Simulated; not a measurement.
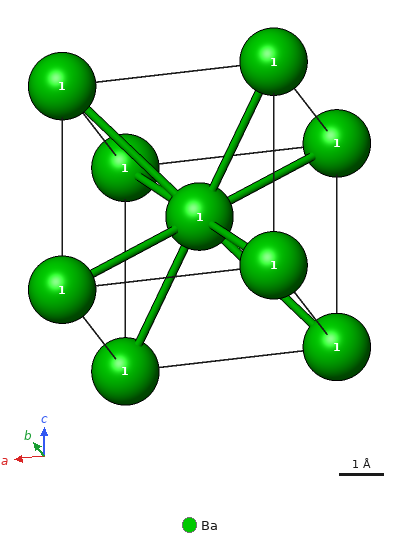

*The input geometry (ball-and-stick view of the cell 2 times as large as that of the calculation, set on its symmetry axes, seen at an oblique angle; atoms are numbered from 1 in the order of the input). An atom can appear more than once, as a periodic image.*

**Geometry relaxation, with input and output: Ba**

The run: geometry relaxation of Ba (1 atom in the cell). Method and program: DFT, PBE, PAW with the program's default frozen-core files, scalar-relativistic, no spin polarisation.

The structure was built on a prototype by a generator; it need not be a known phase. It belongs to a series of runs on one base structure; here: bulk cell relaxed. Figures and captions count atoms from 1; the log counts them from 0 in places.

### The input
```yaml
crystal:
  lattice:
    - [-2.5124974217, 2.5124974217, 2.5124974217]
    - [2.5124974217, -2.5124974217, 2.5124974217]
    - [2.5124974217, 2.5124974217, -2.5124974217]
  atoms:
    - { symbol: Ba, position: [0.0, 0.0, 0.0] }
kpoints:
  mp_grid: { grid: [12, 12, 12] }
scf:
  occupations: { method: fermi_dirac, width: 0.05 }
hamiltonian:
  xc: pbe
  pseudopotentials: { kind: paw }
output:
  forces: true
  stress: true
relax:
  f_tol: 0.005
  max_steps: 40
  cell: {}
```

Run on 2 threads of Arm Neoverse V1, 24 GiB of memory available, shared host.

Run as:
```bash
dft run input.yaml --threads 2 --pin off --max-ram 4096MiB --backend cpu --events-out ev --progress --plain --runs-dir out
```

### Log
```
Engine: dft, aarch64-unknown-linux-gnu
Pseudopotentials: kind: paw
Pseudopotential: Ba, paw, valence charge 10, recommended cutoff 420 eV (normal), Ba.paw
Functional definition: PBE
  parameter kappa = 0.804
  parameter beta = 0.06672455060314922
  exchange = pbe_x(kappa = kappa, mu = beta*pi^2/3)
  correlation = pbe_c(beta = beta)
Crystal: 1 atoms, lattice volume = 63.442 Å³
Basis set: ecut = 420 eV, 1253 PW (Γ), exchange–correlation on 60×60×60 points (8 copies of the dense FFT grid, shifted against one another)
Bands: 9, of which v1, the nominal top of the filled ones, is band 5 counted from 1 (4 counted from 0)
Symmetry: 48 space group operations
Space group: Im-3m (ITA 229), of the structure as read, at distance tolerance 4.0e-5 Å
k-points: 72 of 1728
Non-local potential: Ba, projectors of the file, l = 0: 3, l = 1: 2, l = 2: 2, l = 3: 2
PAW form: soft (Blöchl's): semilocal exchange-correlation on the pseudo side does not see the compensation charge
PAW one-centre angular grid: Ba, 194 points (default); XC on 64 Gauss nodes
Initial density: superposition of atomic densities (neutral atoms: chi_scale 0, normalization atom), corrected by the library's trained network
Initial wavefunctions: pseudopotential atomic-orbital guess
Functional: x = pbe(κ = 0.804, μ = 0.2195149727645171), c = pbe(β = 0.06672455060314922)
SCF iter   1: F=—  HF=-5949.545006 eV  |F-HF|=—  |Δ(HF+E_count)|=         —  Δρ=9.97e-4  dr2=9.78e-4  ethr=1.77e-3  ⟨swp⟩=8.0  Hψ=6526  notcnv=0
preconditioner: auto → Kerker (q_TF=auto, 2.005 Å⁻¹)  [metal: Δε(μ)=0.042 eV  Ē_g=2.770 eV  σ=0.050 eV  W_gap=0.20  n_scr=12 (ndim 8)  ℏωp=6.6 eV  f_vac=0.000  D(μ)=1.28/eV (n_scr^D=12)]
SCF iter   2: F=—  HF=-5949.545158 eV  |F-HF|=—  |Δ(HF+E_count)|=   1.52e-4  Δρ=6.85e-4  dr2=4.70e-4  ethr=9.78e-6  ⟨swp⟩=2.2  Hψ=1493  notcnv=0
SCF iter   3: F=—  HF=-5949.545162 eV  |F-HF|=—  |Δ(HF+E_count)|=   3.60e-6  Δρ=1.09e-4  dr2=9.08e-6  ethr=4.70e-6  ⟨swp⟩=2.9  Hψ=1012  notcnv=0
SCF iter   4: F=—  HF=-5949.545163 eV  |F-HF|=—  |Δ(HF+E_count)|=   1.31e-6  Δρ=5.23e-5  dr2=1.10e-6  ethr=9.08e-8  ⟨swp⟩=2.0  Hψ=973  notcnv=0
iter 5 did not close the SCF: its close was put off for the readings that it lacked (scf_convergence_deferred on its scf_iter line)
SCF iter   5: F=-5949.545164 eV  HF=-5949.545164 eV  |F-HF|=3.41e-8  |Δ(HF+E_count)|=   1.10e-6  Δρ=7.13e-6  dr2=3.76e-8  ethr=1.10e-8  ⟨swp⟩=2.9  Hψ=971  notcnv=0
SCF iter   6: F=-5949.545164 eV  HF=-5949.545164 eV  |F-HF|=1.73e-9  |Δ(HF+E_count)|=   3.64e-8  Δρ=1.53e-6  dr2=1.99e-9  ethr=3.76e-10  ⟨swp⟩=3.0  Hψ=2189  notcnv=0
SCF 1 converged in 6 iterations: F = -5949.545164 eV  dr2 = 1.99e-9
  greatest PAW one-centre occupation: 0.959 electrons in one spin orbital (limit 2), on the Ba atom at site 0 (counted from 0), in its partial waves of l = 0
relax step   1: F+E_penalty+E_count = -5949.54516413 eV  Δ(F+E_penalty+E_count) = +0.000e0 eV  max|allowed force component| = 0.000e0 eV/Å  Δτ_max = 0.0000 Å  P = -0.022 GPa  Ω = 63.442 Å³  (6 SCF iters, dr2 threshold 1.00e-7 eV, accepted)
Initial density: handed on by an earlier stage of this run
Initial wavefunctions: pseudopotential atomic-orbital guess (no wavefunctions were taken with the density)
iter 1 solved again at ethr=1.70e-8 eV; its pass at ethr=3.10e-3 eV (dr2=1.70e-6 eV) is discarded
SCF iter   1: F=—  HF=-5949.545164 eV  |F-HF|=—  |Δ(HF+E_count)|=         —  Δρ=1.56e-6  dr2=2.06e-9  ethr=1.70e-8  ⟨swp⟩=3.6  Hψ=8789  notcnv=0
preconditioner: auto → Kerker (q_TF=auto, 2.005 Å⁻¹)  [metal: Δε(μ)=0.045 eV  Ē_g=2.765 eV  σ=0.050 eV  W_gap=0.22  n_scr=12 (ndim 8)  ℏωp=6.6 eV  f_vac=0.000  D(μ)=1.29/eV (n_scr^D=12)]
SCF iter   2: F=—  HF=-5949.545164 eV  |F-HF|=—  |Δ(HF+E_count)|=   1.19e-7  Δρ=1.08e-6  dr2=1.05e-9  ethr=2.06e-11  ⟨swp⟩=2.2  Hψ=1021  notcnv=0
SCF iter   3: F=—  HF=-5949.545164 eV  |F-HF|=—  |Δ(HF+E_count)|=  9.81e-10  Δρ=2.38e-7  dr2=5.49e-11  ethr=1.05e-11  ⟨swp⟩=2.0  Hψ=734  notcnv=0
SCF iter   4: F=-5949.545164 eV  HF=-5949.545164 eV  |F-HF|=9.09e-13  |Δ(HF+E_count)|=  2.64e-11  Δρ=6.93e-8  dr2=2.68e-12  ethr=1.00e-12  ⟨swp⟩=5.9  Hψ=2608  notcnv=0
SCF 2 converged in 4 iterations: F = -5949.545164 eV  dr2 = 2.68e-12
relax step   2: F+E_penalty+E_count = -5949.54516413 eV  Δ(F+E_penalty+E_count) = -2.501e-10 eV  max|allowed force component| = 0.000e0 eV/Å  Δτ_max = 0.0000 Å  P = -0.022 GPa  Ω = 63.442 Å³  stress off target by 2.23e-2 GPa  SCF on the basis re-selected at this cell (its energy is not comparable with the rows above)  (4 SCF iters)
```

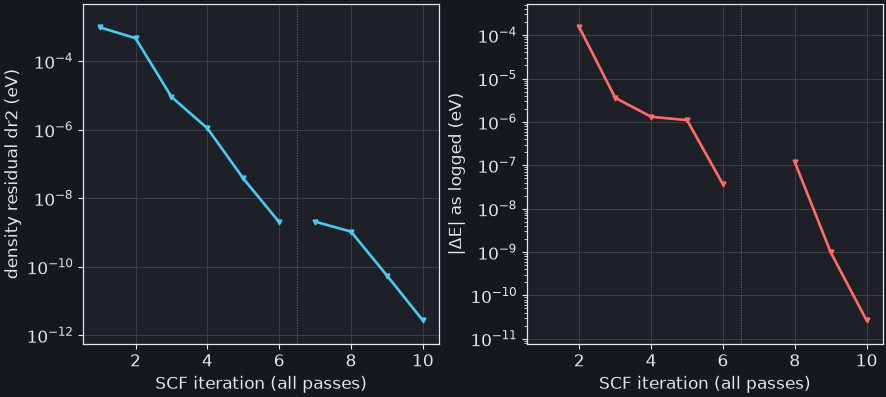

*Convergence of the self-consistent field: density residual dr2 and size of the energy change against the SCF iteration. The dotted lines part the SCF passes of the relaxation: geometry steps, rejected trials and re-solves on a re-selected basis.*

The passes take 6 and 4 iterations.

```
basis re-selected at this cell: Δ(F+E_penalty+E_count) = -2.501e-10 eV, ΔP = -0.000 GPa vs the last step (what re-selecting the basis moved, of the pressure what is left beyond the Pulay correction that the steps carried, after the strain that the cell walked since its last selection, with what the two solves' SCF thresholds leave and, on support functions, any second-order correction that the steps lacked; it is no measure of the basis error at this ecutwfc). This SCF's stress stands 2.23e-2 GPa from its target on what of the cell is left free (relax.cell.stress_tol is 5.00e-2 GPa) and its largest allowed force component is 0.00e0 eV/Å (relax.f_tol is 5.00e-3 eV/Å): within both
SCF converged after 4 iterations
Free energy (F): -5949.545164 eV
Harris-Foulkes:  -5949.545164 eV  (|F-HF|=9.09e-13)
Internal energy: -5949.534572 eV  (E = F + TS)
E sigma→0 (E₀):  -5949.539868 eV
Entropy (-TS):   -0.010592 eV (-10.592 meV/atom)
Fermi energy:    5.779192 eV
--- Per-component energies (eV) ---
  E_band       = -85.520834
  E_kinetic    = 166.333129
  E_local      = -378.805274  (includes V_loc(G=0)·N_el)
  E_nonlocal   = 57.085288
  E_hartree    = 119.578213
  E_xc         = -166.473827
  E_vxc        = -133.526480  (∫ρ·V_xc dr)
  E_paw        = -5225.821996  (= ΣΔE_a)
  E_vpaw       = -35.763928  (= ΣTr[D̂ρ^β])
  E_aug_tail   = -0.000002  (compensation charges beyond the density's cutoff)
  E_ewald      = -521.430102
  E_smearing   = -0.010592  (= −TS)
  E_closure    = -0.000000  (closes the sum)
  Σ components = -5949.545164   (vs F -5949.545164, Δ=0.00e0)
--- Forces (eV/Å), atoms counted from 1 ---
  atom   1  Ba     0.00000000    -0.00000000     0.00000000
  max |Σ_I F_I| component: 2.82e-32 eV/Å
--- Stress (GPa, compression-positive) ---
       -0.022266       0.000000       0.000000
       -0.000000      -0.022266      -0.000000
        0.000000       0.000000      -0.022266
  P = ⅓ Tr σ = -0.0223 GPa (-0.223 kbar)
--- Relaxed structure (1 steps of the walk, 1 accepted, 1 SCFs on fresh bases) ---
  F+E_penalty+E_count = -5949.54516413 eV   max|allowed force component| = 0.000e0 eV/Å   (the final SCF, on the basis selected at the relaxed cell)
  cell:  # Å, volume = 63.4420 Å³
    - [-2.5124974217, 2.5124974217, 2.5124974217]
    - [2.5124974217, -2.5124974217, 2.5124974217]
    - [2.5124974217, 2.5124974217, -2.5124974217]
  atoms:
    - { symbol: Ba, position: [0.0, 0.0, 0.0] }
```

### Trajectory as extended XYZ (Å, eV, eV/Å), 2 frames, from step=1 to step=2
```
1
Lattice="-2.5125 2.5125 2.5125 2.5125 -2.5125 2.5125 2.5125 2.5125 -2.5125" Properties=species:S:1:pos:R:3:forces:R:3 step=1 energy=-5949.54516 pressure_GPa=-0.02
Ba    0.0000    0.0000    0.0000    0.0000   0.0000   0.0000
1
Lattice="-2.5125 2.5125 2.5125 2.5125 -2.5125 2.5125 2.5125 2.5125 -2.5125" Properties=species:S:1:pos:R:3:forces:R:3 step=2 energy=-5949.54516 pressure_GPa=-0.02
Ba    0.0000    0.0000    0.0000    0.0000   0.0000   0.0000
```

### Key numbers

```tsv
quantity	value
outcome	converged
space group (tolerance 0.01 Å)	Im-3m (229)
electrons treated	10
free energy	−5949.5452 eV
Fermi energy	5.779 eV
pressure	−0.02 GPa
final volume	63.44 Å³
largest force (length of the vector) at the end	under 0.001 eV/Å
final cell	a = 4.352 Å, b = 4.352 Å, c = 4.352 Å, α = 109.47°, β = 109.47°, γ = 109.47°
wall time	2.6 s (CPU time 5 s)
peak memory	0.35 GiB
```
